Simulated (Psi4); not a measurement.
**BN: single-point calculation**

BN (boron nitride), multiplicity 3, computed with MP2/aug-cc-pVDZ, UHF (Psi4 1.11).

The geometry comes from this level: GFN2-xTB.

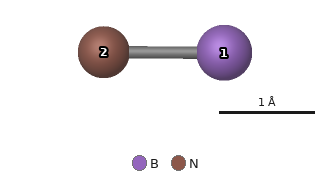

The structure (ball-and-stick view, seen at a tilt; atoms are numbered from 1 in the order of the input). Bond lengths as drawn: B–N 1.27 Å.

Summary

- outcome: converged
- total energy: −79.181337 hartree
- SCF energy: −79.001781 hartree
- MP2 energy: −79.181337 hartree
- correlation energy: −0.179556 hartree
- basis functions: 46
- ⟨S²⟩: 2.032
- hardware: 1 thread of Intel Xeon (Sapphire Rapids), 16 GiB of memory available, shared host
- wall time: 1.5 s
- peak memory: 0.2 GiB

Input (bn.inp)
```
memory 1.6 GB

molecule m {
  0 3
  B      0.000000     0.000000     0.000000
  N      0.000000     0.000000     1.268430
  symmetry c1
}

set {
  basis           aug-cc-pVDZ
  reference       uhf
  puream          true
  scf_type        df
  num_frozen_docc 2
  df_basis_scf    cc-pvqz-jkfit
  maxiter         150
}

result, w = energy("mp2", return_wfn=True)
print_variables()
```

Launch command:
```bash
psi4 -i bn.inp -o bn.out -n 1
```

Log
```
Psi4 1.11 release

   => Loading Basis Set <=

    Name: AUG-CC-PVDZ
    Role: ORBITAL
    Keyword: BASIS

         ---------------------------------------------------------
                                   SCF
                              UHF Reference
                        1 Threads,   1525 MiB Core
         ---------------------------------------------------------

  ==> Geometry <==

    Molecular point group: c1
    Full point group: C_inf_v

    Geometry (in Angstrom), charge = 0, multiplicity = 3:

       Center              X                  Y                   Z               Mass
    ------------   -----------------  -----------------  -----------------  -----------------
         B            0.000000000000     0.000000000000    -0.710125130466    11.009305360000
         N            0.000000000000     0.000000000000     0.558304869534    14.003074004430

  Running in c1 symmetry.

  Rotational constants: A = ************  B =      1.69995  C =      1.69995 [cm^-1]
  Rotational constants: A = ************  B =  50963.10668  C =  50963.10668 [MHz]
  Nuclear repulsion =   14.601674805428758

  Charge       = 0
  Multiplicity = 3
  Electrons    = 12
  Nalpha       = 7
  Nbeta        = 5

  ==> Algorithm <==

  SCF Algorithm Type is DF.
  DIIS enabled.
  MOM disabled.
  Fractional occupation disabled.
  Guess Type is SAD.
  Energy threshold   = 1.00e-08
  Density threshold  = 1.00e-08
  Integral threshold = 1.00e-12

  ==> Primary Basis <==

  Basis Set: AUG-CC-PVDZ
    Blend: AUG-CC-PVDZ
    Number of shells: 18
    Number of basis functions: 46
    Number of Cartesian functions: 50
    Spherical Harmonics?: true
    Max angular momentum: 2

   => Loading Basis Set <=

    Name: CC-PVQZ-JKFIT
    Role: JKFIT
    Keyword: DF_BASIS_SCF

  ==> Integral Setup <==

  DFHelper Memory: AOs need 0.004 GiB; user supplied 1.118 GiB.
  SCF_SUBTYPE=INCORE selected. In-core MEM_DF algorithm will be used.
  Using in-core AOs.

  ==> MemDFJK: Density-Fitted J/K Matrices <==

    J tasked:                   Yes
    K tasked:                   Yes
    wK tasked:                   No
    Memory [MiB]:              1144
    Algorithm:                 Core
    Schwarz Cutoff:           1E-12
    Mask sparsity (%):       0.0000
    Fitting Condition:        1E-10

   => Auxiliary Basis Set <=

  Basis Set: CC-PVQZ-JKFIT
    Blend: CC-PVQZ-JKFIT
    Number of shells: 56
    Number of basis functions: 212
    Number of Cartesian functions: 284
    Spherical Harmonics?: true
    Max angular momentum: 5

  Minimum eigenvalue in the overlap matrix is 2.5717180234E-03.
  Reciprocal condition number of the overlap matrix is 6.1225033784E-04.
    Using symmetric orthogonalization.

  ==> Pre-Iterations <==

  SCF Guess: Superposition of Atomic Densities via on-the-fly atomic UHF (no occupation information).

   -------------------------
    Irrep   Nso     Nmo
   -------------------------
     A         46      46
   -------------------------
    Total      46      46
   -------------------------

  ==> Iterations <==

                           Total Energy        Delta E     RMS |[F,P]|

   @DF-UHF iter SAD:   -77.92731640625264   -7.79273e+01   0.00000e+00
   @DF-UHF iter   1:   -78.93039028041359   -1.00307e+00   7.62780e-03 ADIIS/DIIS
   @DF-UHF iter   2:   -78.97046457751991   -4.00743e-02   5.27678e-03 ADIIS/DIIS
   @DF-UHF iter   3:   -78.99977568946505   -2.93111e-02   5.75737e-04 ADIIS/DIIS
   @DF-UHF iter   4:   -79.00101306591586   -1.23738e-03   2.14855e-04 ADIIS/DIIS
   @DF-UHF iter   5:   -79.00135439073657   -3.41325e-04   1.41446e-04 ADIIS/DIIS
   @DF-UHF iter   6:   -79.00155869992265   -2.04309e-04   9.81363e-05 DIIS
   @DF-UHF iter   7:   -79.00169640257940   -1.37703e-04   6.18469e-05 DIIS
   @DF-UHF iter   8:   -79.00177233317365   -7.59306e-05   2.22853e-05 DIIS
   @DF-UHF iter   9:   -79.00178097946825   -8.64629e-06   3.16102e-06 DIIS
   @DF-UHF iter  10:   -79.00178102956292   -5.00947e-08   1.17678e-06 DIIS
   @DF-UHF iter  11:   -79.00178103754233   -7.97941e-09   5.39004e-07 DIIS
   @DF-UHF iter  12:   -79.00178103951505   -1.97272e-09   2.49349e-07 DIIS
   @DF-UHF iter  13:   -79.00178104007726   -5.62210e-10   8.11488e-08 DIIS
   @DF-UHF iter  14:   -79.00178104012858   -5.13154e-11   2.41551e-08 DIIS
   @DF-UHF iter  15:   -79.00178104013150   -2.92744e-12   3.63172e-09 DIIS
  Energy and wave function converged.

  ==> Post-Iterations <==

   @Spin Contamination Metric:   3.181675500E-02
   @S^2 Expected:                2.000000000E+00
   @S^2 Observed:                2.031816755E+00
   @S   Expected:                1.000000000E+00
   @S   Observed:                1.000000000E+00

    Orbital Energies [Eh]
    ---------------------

    Alpha Occupied:

       1A    -15.603641     2A     -7.699056     3A     -1.159468
       4A     -0.590373     5A     -0.521556     6A     -0.495892
       7A     -0.447904

    Alpha Virtual:

       8A      0.042171     9A      0.049373    10A      0.049485
      11A      0.060294    12A      0.111643    13A      0.130320
      14A      0.188635    15A      0.197384    16A      0.208305
      17A      0.228934    18A      0.256274    19A      0.256899
      20A      0.322568    21A      0.370867    22A      0.388705
      23A      0.450259    24A      0.499535    25A      0.508609
      26A      0.697901    27A      0.746226    28A      0.750570
      29A      0.772263    30A      0.885526    31A      0.910199
      32A      1.041501    33A      1.041577    34A      1.078823
      35A      1.242696    36A      1.276921    37A      1.345455
      38A      1.381405    39A      1.576260    40A      1.762411
      41A      2.284796    42A      2.519897    43A      2.520729
      44A      2.585325    45A      2.631877    46A      3.086149

    Beta Occupied:

       1A    -15.587225     2A     -7.666835     3A     -1.048587
       4A     -0.520886     5A     -0.444749

    Beta Virtual:

       6A     -0.011846     7A     -0.003250     8A      0.051355
       9A      0.059693    10A      0.063422    11A      0.088664
      12A      0.181970    13A      0.192932    14A      0.202206
      15A      0.209010    16A      0.247266    17A      0.248124
      18A      0.270423    19A      0.270675    20A      0.357964
      21A      0.397575    22A      0.425048    23A      0.480445
      24A      0.544303    25A      0.554609    26A      0.770140
      27A      0.779968    28A      0.781138    29A      0.824182
      30A      0.931580    31A      0.943028    32A      1.089931
      33A      1.089984    34A      1.117503    35A      1.304964
      36A      1.330278    37A      1.391254    38A      1.407714
      39A      1.607841    40A      1.792835    41A      2.317487
      42A      2.567063    43A      2.567713    44A      2.636676
      45A      2.650401    46A      3.114242

    Final Occupation by Irrep:
              A
    DOCC [     5 ]
    SOCC [     2 ]
    NA   [     7 ]
    NB   [     5 ]

  @DF-UHF Final Energy:   -79.00178104013150

   => Energetics <=

    Nuclear Repulsion Energy =             14.6016748054287575
    One-Electron Energy =                -135.4207412967505775
    Two-Electron Energy =                  41.8172854511903154
    Total Energy =                        -79.0017810401315046

  UHF NO Occupations:
  HONO-2 :    5  A 1.9857346
  HONO-1 :    6  A 1.0000000
  HONO-0 :    7  A 1.0000000
  LUNO+0 :    8  A 0.0142654
  LUNO+1 :    9  A 0.0014219
  LUNO+2 :   10  A 0.0003232
  LUNO+3 :   11  A 0.0000004

Computation Completed

Properties will be evaluated at   0.000000,   0.000000,   0.000000 [a0]

Properties computed using the SCF density matrix

 Multipole Moments:

 ------------------------------------------------------------------------------------
     Multipole            Electronic (a.u.)      Nuclear  (a.u.)        Total (a.u.)
 ------------------------------------------------------------------------------------

 L = 1.  Multiply by 2.5417464519 to convert [e a0] to [Debye]
 Dipole X            :          0.0000000            0.0000000            0.0000000
 Dipole Y            :         -0.0000000            0.0000000           -0.0000000
 Dipole Z            :         -1.7296669            0.6755930           -1.0540738
 Magnitude           :                                                    1.0540738

 ------------------------------------------------------------------------------------

	total time  =          1 seconds =       0.02 minutes

  //>>>>>>>>>>>>>>>>>>>>>>>>>>>>>>>>>>>//
  //               DFMP2               //
  //<<<<<<<<<<<<<<<<<<<<<<<<<<<<<<<<<<<//

   => Loading Basis Set <=

    Name: (AUG-CC-PVDZ AUX)
    Role: RIFIT
    Keyword: DF_BASIS_MP2

	 --------------------------------------------------------
	                          DF-MP2
	      2nd-Order Density-Fitted Moller-Plesset Theory
	              UMP2 Wavefunction,   1 Threads

	 --------------------------------------------------------

	 --------------------------------------------------------
	                 NBF =    46, NAUX =   144
	 --------------------------------------------------------
	   CLASS    FOCC     OCC    AOCC    AVIR     VIR    FVIR
	   ALPHA       2       7       5      39      39       0
	    BETA       2       5       3      41      41       0
	 --------------------------------------------------------

	-----------------------------------------------------------
	 ==================> DF-MP2 Energies <====================
	-----------------------------------------------------------
	 Reference Energy          =     -79.0017810401315046 [Eh]
	 Singles Energy            =      -0.0000000000000000 [Eh]
	 Same-Spin Energy          =      -0.0487305246629148 [Eh]
	 Opposite-Spin Energy      =      -0.1308254499508109 [Eh]
	 Correlation Energy        =      -0.1795559746137257 [Eh]
	 Total Energy              =     -79.1813370147452247 [Eh]
	-----------------------------------------------------------
	 ================> DF-SCS-MP2 Energies <==================
	-----------------------------------------------------------
	 SCS Same-Spin Scale       =       0.3333333333333333 [-]
	 SCS Opposite-Spin Scale   =       1.2000000000000000 [-]
	 SCS Same-Spin Energy      =      -0.0162435082209716 [Eh]
	 SCS Opposite-Spin Energy  =      -0.1569905399409730 [Eh]
	 SCS Correlation Energy    =      -0.1732340481619447 [Eh]
	 SCS Total Energy          =     -79.1750150882934491 [Eh]
	-----------------------------------------------------------

	total time  =          0 seconds =       0.00 minutes

  Variable Map:
  ----------------------------------------------------------------------------
  "CURRENT CORRELATION ENERGY"           =>      -0.179555974614
  "CURRENT ENERGY"                       =>     -79.181337014745
  "CURRENT REFERENCE ENERGY"             =>     -79.001781040132
  "CUSTOM SCS-MP2 CORRELATION ENERGY"    =>      -0.173234048162
  "CUSTOM SCS-MP2 TOTAL ENERGY"          =>     -79.175015088293
  "DD SOLVATION ENERGY"                  =>       0.000000000000
  "HF KINETIC ENERGY"                    =>      79.052703663390
  "HF POTENTIAL ENERGY"                  =>    -158.054484703521
  "HF TOTAL ENERGY"                      =>     -79.001781040132
  "HF VIRIAL RATIO"                      =>       1.999355839574
  "MP2 CORRELATION ENERGY"               =>      -0.179555974614
  "MP2 DOUBLES ENERGY"                   =>      -0.179555974614
  "MP2 OPPOSITE-SPIN CORRELATION ENERGY" =>      -0.130825449951
  "MP2 SAME-SPIN CORRELATION ENERGY"     =>      -0.048730524663
  "MP2 SINGLES ENERGY"                   =>      -0.000000000000
  "MP2 TOTAL ENERGY"                     =>     -79.181337014745
  "NUCLEAR REPULSION ENERGY"             =>      14.601674805429
  "ONE-ELECTRON ENERGY"                  =>    -135.420741296751
  "PCM POLARIZATION ENERGY"              =>       0.000000000000
  "PE ENERGY"                            =>       0.000000000000
  "SCF ITERATION ENERGY"                 =>     -79.001781040132
  "SCF ITERATIONS"                       =>      15.000000000000
  "SCF TOTAL ENERGY"                     =>     -79.001781040132
  "SCS-MP2 CORRELATION ENERGY"           =>      -0.173234048162
  "SCS-MP2 TOTAL ENERGY"                 =>     -79.175015088293
  "TWO-ELECTRON ENERGY"                  =>      41.817285451190

  Array Variable Map:
  ----------------------------------------------------------------------------
  "CURRENT DIPOLE"                       =>       0.000000000000 ... -1.054073849898 1 by 3
  "SCF DIPOLE"                           =>       0.000000000000 ... -1.054073849898 1 by 3
  "SCF TOTAL ENERGIES"                   =>     -77.927316406253 ... -79.001781040132 1 by 16

    Psi4 run time: 0:00:00.66
```
